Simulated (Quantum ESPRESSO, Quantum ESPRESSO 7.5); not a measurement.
**2H-CrSe2, 1 layer: cutoff convergence**

Wanted: the cheapest sound input for 2H-CrSe2, 1 layer, from a series that sets result against time.

Main program and level: Quantum ESPRESSO 7.5; plane-wave DFT, PBE, GBRV ultrasoft pseudopotentials.

## (1) Set-up

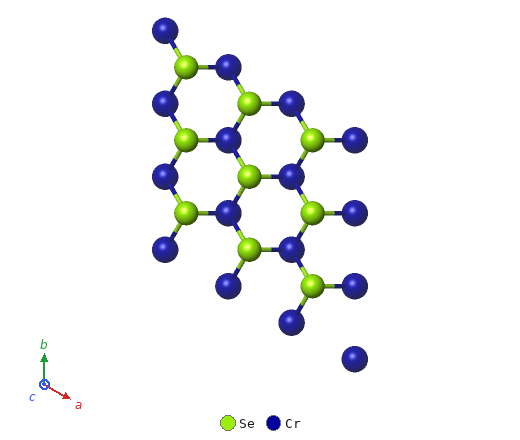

Start, viewed from above; selenium green, chromium blue. 3×3×1 cells are drawn. Bonds to atoms that aren't drawn are left out. Some periodic images of atoms are drawn too.

The cell holds 3 atoms: 2 Se and 1 Cr. Its edges and angles: a = 3.210 Å, b = 3.210 Å, c = 20.269 Å, α = 90.0°, β = 90.0°, γ = 120.0°. It derives from CrSe2. Vacuum lies along c.

This sheet is a model structure: its symmetry is held, and its stability is not tested here.

This run has no spin polarisation, although Cr can carry a moment. A spin-polarised state was not tried and may lie lower.

## (2) SCF with pw.x: ecutwfc 60 Ry, ecutrho 300 Ry

The first run is the reference of the series.

File c0.in:

```
&control
  prefix = 'c0'
  outdir = './out'
  pseudo_dir = './pseudo'
  calculation = 'scf'
  tprnfor = .true.
/
&system
  ibrav = 0
  nat = 3
  ntyp = 2
  ecutwfc = 60
  ecutrho = 300
  occupations = 'smearing'
  smearing = 'fd'
  degauss = 0.004
  assume_isolated = 'esm'
  esm_bc = 'bc1'
/
&electrons
  conv_thr = 1e-07
  mixing_beta = 0.4
  electron_maxstep = 120
  mixing_mode = 'local-TF'
/
ATOMIC_SPECIES
  Se  78.9710  se_pbe_v1.uspp.F.UPF
  Cr  51.9961  cr_pbe_v1.5.uspp.F.UPF
CELL_PARAMETERS angstrom
  3.21000000000000 0.00000000000000 0.00000000000000
  -1.60500000000000 2.77994154614805 0.00000000000000
  0.00000000000000 0.00000000000000 20.26872513374863
ATOMIC_POSITIONS crystal
  Se  0.333333333333 0.666666666667 -0.080634699819
  Cr  0.000000000000 0.000000000000 0.000000000000
  Se  0.333333333333 0.666666666667 0.080634699819
K_POINTS automatic
  12 12 1 0 0 0
```

On the command line:

```
OMP_NUM_THREADS=1 mpirun -n 4 pw.x -nk 4 -in c0.in > c0.out
```

What it wrote:

```text
Program PWSCF v.7.5 starts
[citation notice left out]

     Parallel version (MPI & OpenMP), running on       4 processor cores
     Number of MPI processes:                 4
     Threads/MPI process:                     1

     MPI processes distributed on     1 nodes
[...]
Current dimensions of program PWSCF are:
     Max number of different atomic species (ntypx) = 10
     Max number of k-points (npk) =  40000
     Max angular momentum in pseudopotentials (lmaxx) =  4
     Message from routine setup:
     using ibrav=0 with symmetry is DISCOURAGED, use correct ibrav instead

     K-points division:     npool     =       4
     Subspace diagonalization in iterative solution of the eigenvalue problem:
     a serial algorithm will be used

     G-vector sticks info
     --------------------
     sticks:   dense  smooth     PW     G-vecs:    dense   smooth      PW
     Sum         757     595    187               107143    76335   12385

     Using Slab Decomposition

     bravais-lattice index     =            0
     lattice parameter (alat)  =       6.0660  a.u.
     unit-cell volume          =    1220.5729 (a.u.)^3
     number of atoms/cell      =            3
     number of atomic types    =            2
     number of electrons       =        26.00
     number of Kohn-Sham states=           17
     kinetic-energy cutoff     =      60.0000  Ry
     charge density cutoff     =     300.0000  Ry
     scf convergence threshold =      1.0E-07
     mixing beta               =       0.4000
     number of iterations used =            8  local-TF  mixing
     Exchange-correlation=  SLA  PW   PBX  PBC
                           (   1   4   3   4   0   0   0)

     Effective Screening Medium Method
     =================================
     Boundary Conditions: Vacuum-Slab-Vacuum
     total charge in unit cell        =   0.0000
     grid points for fit at edges     =        4

     celldm(1)=   6.066021  celldm(2)=   0.000000  celldm(3)=   0.000000
     celldm(4)=   0.000000  celldm(5)=   0.000000  celldm(6)=   0.000000

     crystal axes: (cart. coord. in units of alat)
               a(1) = (   1.000000   0.000000   0.000000 )
               a(2) = (  -0.500000   0.866025   0.000000 )
               a(3) = (   0.000000   0.000000   6.314245 )

     reciprocal axes: (cart. coord. in units 2 pi/alat)
               b(1) = (  1.000000  0.577350 -0.000000 )
               b(2) = (  0.000000  1.154701  0.000000 )
               b(3) = (  0.000000 -0.000000  0.158372 )

     PseudoPot. # 1 for Se read from file:
     ./pseudo/se_pbe_v1.uspp.F.UPF
     Pseudo is Ultrasoft + core correction, Zval =  6.0
     Generated by new atomic code, or converted to UPF format
     Using radial grid of  877 points,  6 beta functions with:
                l(1) =   0
                l(2) =   0
                l(3) =   1
                l(4) =   1
                l(5) =   2
                l(6) =   2
     Q(r) pseudized with  8 coefficients,  rinner =    1.300   1.300   1.300
                                                       1.300   1.300

     PseudoPot. # 2 for Cr read from file:
     ./pseudo/cr_pbe_v1.5.uspp.F.UPF
     Pseudo is Ultrasoft + core correction, Zval = 14.0
     Generated by new atomic code, or converted to UPF format
     Using radial grid of  857 points,  6 beta functions with:
                l(1) =   0
                l(2) =   0
                l(3) =   1
                l(4) =   1
                l(5) =   2
                l(6) =   2
     Q(r) pseudized with  8 coefficients,  rinner =    0.950   0.950   0.950
                                                       0.950   0.950

     atomic species   valence    mass     pseudopotential
     Se                6.00    78.97100     Se( 1.00)
     Cr               14.00    51.99610     Cr( 1.00)

     12 Sym. Ops. (no inversion) found

   Cartesian axes

     site n.     atom                  positions (alat units)
         1        Se     tau(   1) = (  -0.0000000   0.5773503  -0.5091472  )
         2        Cr     tau(   2) = (   0.0000000   0.0000000   0.0000000  )
         3        Se     tau(   3) = (  -0.0000000   0.5773503   0.5091472  )

     number of k points=    19  Fermi-Dirac smearing, width (Ry)=  0.0040
                       cart. coord. in units 2pi/alat
        k(    1) = (   0.0000000   0.0000000   0.0000000), wk =   0.0138889
        k(    2) = (   0.0000000   0.0962250   0.0000000), wk =   0.0833333
        k(    3) = (   0.0000000   0.1924501   0.0000000), wk =   0.0833333
        k(    4) = (   0.0000000   0.2886751   0.0000000), wk =   0.0833333
        k(    5) = (   0.0000000   0.3849002   0.0000000), wk =   0.0833333
        k(    6) = (   0.0000000   0.4811252   0.0000000), wk =   0.0833333
        k(    7) = (   0.0000000  -0.5773503   0.0000000), wk =   0.0416667
        k(    8) = (   0.0833333   0.1443376   0.0000000), wk =   0.0833333
        k(    9) = (   0.0833333   0.2405626   0.0000000), wk =   0.1666667
        k(   10) = (   0.0833333   0.3367877   0.0000000), wk =   0.1666667
[...]
k(   19) = (   0.3333333   0.5773503   0.0000000), wk =   0.0277778

     Dense  grid:   107143 G-vectors     FFT dimensions: (  36,  36, 216)

     Smooth grid:    76335 G-vectors     FFT dimensions: (  30,  30, 192)

     Estimated max dynamical RAM per process >     170.87 MB

     Estimated total dynamical RAM >     605.00 MB

     Initial potential from superposition of free atoms

     starting charge      24.9998, renormalised to      26.0000

     negative rho (up, down):  2.059E-03 0.000E+00
     Starting wfcs are   18 randomized atomic wfcs

     total cpu time spent up to now is        2.6 secs

     per-process dynamical memory:    80.8 Mb

     Self-consistent Calculation

     iteration #  1     ecut=    60.00 Ry     beta= 0.40
     Davidson diagonalization with overlap
     ethr =  1.00E-02,  avg # of iterations =  3.5

     negative rho (up, down):  1.723E-03 0.000E+00

     total cpu time spent up to now is        4.5 secs

     total energy              =    -262.66666468 Ry
     estimated scf accuracy    <       0.29155519 Ry

     iteration #  2     ecut=    60.00 Ry     beta= 0.40
[...]
negative rho (up, down):  1.552E-03 0.000E+00

[...]
total energy              =    -262.86329398 Ry
     estimated scf accuracy    <       0.29789757 Ry

     iteration #  3     ecut=    60.00 Ry     beta= 0.40
[...]
negative rho (up, down):  1.316E-03 0.000E+00

[...]
total energy              =    -262.76037206 Ry
     estimated scf accuracy    <       0.25490124 Ry

     iteration #  4     ecut=    60.00 Ry     beta= 0.40
[...]
negative rho (up, down):  1.408E-03 0.000E+00

[...]
total energy              =    -262.76748893 Ry
     estimated scf accuracy    <       0.04507576 Ry

     iteration #  5     ecut=    60.00 Ry     beta= 0.40
[...]
negative rho (up, down):  1.384E-03 0.000E+00

[...]
total energy              =    -262.79465422 Ry
     estimated scf accuracy    <       0.03083217 Ry

     iteration #  6     ecut=    60.00 Ry     beta= 0.40
[...]
negative rho (up, down):  1.394E-03 0.000E+00

[...]
total energy              =    -262.80395113 Ry
     estimated scf accuracy    <       0.02201637 Ry

     iteration #  7     ecut=    60.00 Ry     beta= 0.40
[...]
negative rho (up, down):  1.366E-03 0.000E+00

[...]
total energy              =    -262.80077762 Ry
     estimated scf accuracy    <       0.01415869 Ry

     iteration #  8     ecut=    60.00 Ry     beta= 0.40
[...]
negative rho (up, down):  1.365E-03 0.000E+00

[...]
total energy              =    -262.80069689 Ry
     estimated scf accuracy    <       0.00611939 Ry

     iteration #  9     ecut=    60.00 Ry     beta= 0.40
[...]
negative rho (up, down):  1.527E-03 0.000E+00

[...]
total energy              =    -262.80162444 Ry
     estimated scf accuracy    <       0.00381443 Ry

     iteration # 10     ecut=    60.00 Ry     beta= 0.40
[...]
negative rho (up, down):  7.930E-03 0.000E+00

[...]
total energy              =    -262.80203835 Ry
     estimated scf accuracy    <       0.00122018 Ry

     iteration # 11     ecut=    60.00 Ry     beta= 0.40
[...]
negative rho (up, down):  5.575E-03 0.000E+00

[...]
total energy              =    -262.80209101 Ry
     estimated scf accuracy    <       0.00050159 Ry

     iteration # 12     ecut=    60.00 Ry     beta= 0.40
[...]
negative rho (up, down):  4.023E-03 0.000E+00

[...]
total energy              =    -262.80180100 Ry
     estimated scf accuracy    <       0.00029403 Ry

     iteration # 13     ecut=    60.00 Ry     beta= 0.40
[...]
negative rho (up, down):  2.358E-03 0.000E+00

[...]
total energy              =    -262.80149481 Ry
     estimated scf accuracy    <       0.00010653 Ry

     iteration # 14     ecut=    60.00 Ry     beta= 0.40
[...]
negative rho (up, down):  2.303E-03 0.000E+00

[...]
total energy              =    -262.80150991 Ry
     estimated scf accuracy    <       0.00000626 Ry

     iteration # 15     ecut=    60.00 Ry     beta= 0.40
[...]
negative rho (up, down):  2.051E-03 0.000E+00

[...]
total energy              =    -262.80142865 Ry
     estimated scf accuracy    <       0.00000186 Ry

     iteration # 16     ecut=    60.00 Ry     beta= 0.40
[...]
negative rho (up, down):  2.078E-03 0.000E+00

[...]
total energy              =    -262.80142999 Ry
     estimated scf accuracy    <       0.00000081 Ry

     iteration # 17     ecut=    60.00 Ry     beta= 0.40
[...]
negative rho (up, down):  2.070E-03 0.000E+00

[...]
End of self-consistent calculation

          k = 0.0000 0.0000 0.0000 (  9641 PWs)   bands (ev):

   -76.7524 -48.1404 -48.0473 -48.0473 -19.7113 -18.8300 -10.5597  -7.2802
    -6.5703  -6.5703  -5.9173  -5.9173  -5.4940  -2.4497  -2.4497  -2.3599
    -2.3599

          k = 0.0000 0.0962 0.0000 (  9609 PWs)   bands (ev):

   -76.7519 -48.1395 -48.0521 -48.0484 -19.6119 -18.7488 -10.4507  -7.3266
    -6.8167  -6.5175  -6.0318  -5.9705  -5.5022  -2.8786  -2.8543  -2.5358
    -2.4197

          k = 0.0000 0.1925 0.0000 (  9619 PWs)   bands (ev):

   -76.7507 -48.1371 -48.0653 -48.0516 -19.3236 -18.5135 -10.1408  -7.5388
    -7.5136  -6.3703  -6.3196  -6.2712  -5.5707  -3.6114  -3.4644  -2.9592
    -2.3578

          k = 0.0000 0.2887 0.0000 (  9609 PWs)   bands (ev):

   -76.7490 -48.1338 -48.0832 -48.0559 -18.8804 -18.1537  -9.6969  -8.6005
    -8.0910  -6.6998  -6.6676  -6.1620  -5.7518  -4.0043  -3.4930  -3.4407
    -2.3075

          k = 0.0000 0.3849 0.0000 (  9603 PWs)   bands (ev):

   -76.7474 -48.1305 -48.1011 -48.0603 -18.3555 -17.7329  -9.8330  -9.1208
    -9.0437  -6.9774  -6.8640  -5.9463  -5.9184  -4.0654  -3.8439  -3.1373
    -2.2834

          k = 0.0000 0.4811 0.0000 (  9583 PWs)   bands (ev):

   -76.7461 -48.1281 -48.1141 -48.0634 -17.8901 -17.3677 -10.7049  -9.8508
    -8.7851  -7.1856  -6.8960  -5.9242  -5.7860  -4.0983  -4.0108  -2.7215
    -2.2773

[...]
the Fermi energy is    -4.7649 ev

!    total energy              =    -262.80140940 Ry
     estimated scf accuracy    <       0.00000006 Ry
     smearing contrib. (-TS)   =      -0.00000407 Ry
     internal energy E=F+TS    =    -262.80140533 Ry

     The total energy is F=E-TS. E is the sum of the following terms:
     one-electron contribution =     609.15829874 Ry
     hartree contribution      =    -307.88114273 Ry
     xc contribution           =     -81.80018871 Ry
     ewald contribution        =    -482.27837264 Ry

     convergence has been achieved in  17 iterations

     negative rho (up, down):  2.070E-03 0.000E+00

     Forces acting on atoms (cartesian axes, Ry/au):

     atom    1 type  1   force =     0.00000000    0.00000000    0.03422104
     atom    2 type  2   force =     0.00000000    0.00000000    0.00000000
     atom    3 type  1   force =     0.00000000    0.00000000   -0.03422104

     Total force =     0.048396     Total SCF correction =     0.000204

[...]
=------------------------------------------------------------------------------=
   JOB DONE.
=------------------------------------------------------------------------------=
[...]
```

Run time: 36 s. Hardware: 4 MPI ranks of Intel Xeon Platinum 8488C (Sapphire Rapids), shared host; peak memory 0.8 GiB.

This step gave:

- free energy: -3575.5953 eV
- Fermi energy: -4.765 eV
- valence top, on the run's zero: -5.149 eV
- conduction bottom, on the run's zero: -4.367 eV
- gap by band count: 0.7822 eV
- vacuum line at the lower end of the cell, over the valence top: 5.149 eV
- vacuum line at the upper end of the cell, over the valence top: 5.149 eV

Electrostatic potential energy of an electron; zero at the highest filled level of the SCF mesh. Table of potential energy, planar mean by z:

```csv
z (Å),"potential energy, planar mean (eV)"
-10,5.15
-8,5.15
-6,5.15
-4,5.10
-2,-11.1
0,-16.6
2,-11.1
4,5.10
6,5.15
8,5.15
10,5.15
```

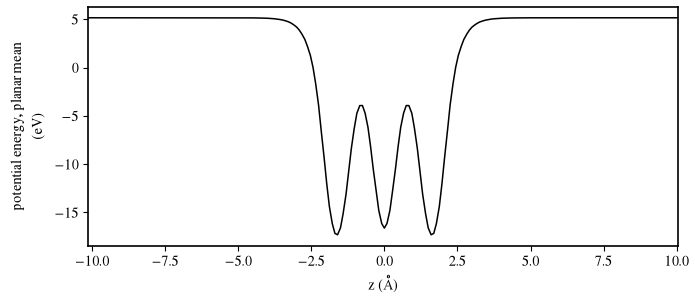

Potential energy, planar mean against z.

The program's own clock; routines nest. Time by routine:

```csv
routine,wall time (s),calls
PWSCF,34.87,1
electrons,31.82,1
c_bands,16.95,17
cegterg,14.35,85
h_psi,11.04,527
vloc_psi,9.23,527
fftw,8.55,11039
mix_rho,5.67,17
sum_band,4.83,17
newd,2.97,18
ffts,2.57,1853
init_run,2.41,1
v_of_rho,1.53,18
calbec,1.24,632
```

The vacuum levels are read from the outermost 0.7 Å of the cell on either side.

The run needed 17 iterations to bring the estimated error under 1e-07 Ry; the largest force on any atom, held or free, is 0.88 eV/Å.

Inside the slab this potential holds the local part of the pseudopotentials, which can be repulsive at the nuclei; only its value in the vacuum has a meaning of its own.

## (3) Ground state: ecutwfc 50 Ry, ecutrho 250 Ry

c1.in, as its differences from the input of step 2:

```diff
@@ -1,3 +1,3 @@
 &control
-  prefix = 'c0'
+  prefix = 'c1'
   outdir = './out'
@@ -11,4 +11,4 @@
   ntyp = 2
-  ecutwfc = 60
-  ecutrho = 300
+  ecutwfc = 50
+  ecutrho = 250
   occupations = 'smearing'
```

On the command line:

```
OMP_NUM_THREADS=1 mpirun -n 4 pw.x -nk 4 -in c1.in > c1.out
```

What it wrote:

```text
[banner, memory and clock lines left out]
Program PWSCF v.7.5 starts
[...]
Message from routine setup:
[...]
number of electrons       =        26.00
     number of Kohn-Sham states=           17
     kinetic-energy cutoff     =      50.0000  Ry
     charge density cutoff     =     250.0000  Ry
[...]
number of k points=    19  Fermi-Dirac smearing, width (Ry)=  0.0040
[...]
Dense  grid:    81517 G-vectors     FFT dimensions: (  32,  32, 200)
[...]
negative rho (up, down):  2.131E-03 0.000E+00
     Starting wfcs are   18 randomized atomic wfcs
[...]
negative rho (up, down):  1.987E-03 0.000E+00
[...]
estimated scf accuracy    <       0.29689552 Ry
[...]
negative rho (up, down):  1.970E-03 0.000E+00
[...]
estimated scf accuracy    <       0.29238318 Ry
[...]
negative rho (up, down):  1.831E-03 0.000E+00
[...]
estimated scf accuracy    <       0.25259977 Ry
[...]
negative rho (up, down):  1.920E-03 0.000E+00
[...]
estimated scf accuracy    <       0.04594070 Ry
[...]
negative rho (up, down):  1.890E-03 0.000E+00
[...]
estimated scf accuracy    <       0.05480244 Ry
[...]
negative rho (up, down):  1.899E-03 0.000E+00
[...]
estimated scf accuracy    <       0.03397845 Ry
[...]
negative rho (up, down):  1.880E-03 0.000E+00
[...]
estimated scf accuracy    <       0.02556874 Ry
[...]
negative rho (up, down):  1.903E-03 0.000E+00
[...]
estimated scf accuracy    <       0.01129651 Ry
[...]
negative rho (up, down):  1.929E-03 0.000E+00
[...]
estimated scf accuracy    <       0.00400336 Ry
[...]
negative rho (up, down):  4.716E-03 0.000E+00
[...]
estimated scf accuracy    <       0.00148583 Ry
[...]
negative rho (up, down):  7.301E-03 0.000E+00
[...]
estimated scf accuracy    <       0.00071852 Ry
[...]
negative rho (up, down):  5.804E-03 0.000E+00
[...]
estimated scf accuracy    <       0.00150376 Ry
[...]
negative rho (up, down):  2.381E-03 0.000E+00
[...]
estimated scf accuracy    <       0.00043284 Ry
[...]
negative rho (up, down):  3.083E-03 0.000E+00
[...]
estimated scf accuracy    <       0.00050909 Ry
[...]
negative rho (up, down):  2.561E-03 0.000E+00
[...]
estimated scf accuracy    <       0.00020551 Ry
[...]
negative rho (up, down):  2.169E-03 0.000E+00
[...]
estimated scf accuracy    <       0.00005333 Ry
[...]
negative rho (up, down):  2.165E-03 0.000E+00
[...]
estimated scf accuracy    <       0.00000151 Ry
[...]
negative rho (up, down):  2.135E-03 0.000E+00
[...]
estimated scf accuracy    <       0.00000104 Ry
[...]
negative rho (up, down):  2.144E-03 0.000E+00
[...]
estimated scf accuracy    <       0.00000059 Ry
[...]
negative rho (up, down):  2.148E-03 0.000E+00
[...]
the Fermi energy is    -4.7646 ev
!    total energy              =    -262.80126136 Ry
     estimated scf accuracy    <       0.00000006 Ry
     smearing contrib. (-TS)   =      -0.00000407 Ry
     internal energy E=F+TS    =    -262.80125729 Ry
[...]
one-electron contribution =     609.15103046 Ry
     hartree contribution      =    -307.87356998 Ry
     xc contribution           =     -81.80034513 Ry
     ewald contribution        =    -482.27837264 Ry
     convergence has been achieved in  20 iterations
     negative rho (up, down):  2.148E-03 0.000E+00
[...]
Total force =     0.048221     Total SCF correction =     0.000719
[...]
```

It took 33 s on 4 MPI ranks; peak memory 0.62 GiB.

Numbers from this step:

```
free energy       : -3575.5933 eV
gap by band count : 0.7821 eV
```

The program's own clock; routines nest. Time by routine:

```csv
routine,wall time (s),calls
PWSCF,32.35,1
electrons,29.52,1
c_bands,15.49,20
cegterg,13.27,100
h_psi,10.65,572
vloc_psi,9.14,572
fftw,8.94,12692
mix_rho,5.72,20
sum_band,4.61,20
ffts,3.03,2310
newd,2.56,21
init_run,2.25,1
v_of_rho,1.2,21
calbec,1.05,692
```

Counted from each run's own zero (the valence top), the vacuum level differs from the first run's by -0 meV.

(Part 1 of 3 ends here.)

[Logs are printed without paths, hosts, clocks, repeated set-up lines and the standing remarks that a program may print on its own settings, such as how far it seeks lower states.]

[Hosts, paths, dates, database ids (printed as entryN), source tags and the programs' standing remarks are cut or masked in the printed files.]

[Maps of the electrostatic potential energy from the unnamed code leave out the sawtooth potential of an applied field or a dipole correction, so their vacuum need not be flat; planar profiles and work functions include it.]
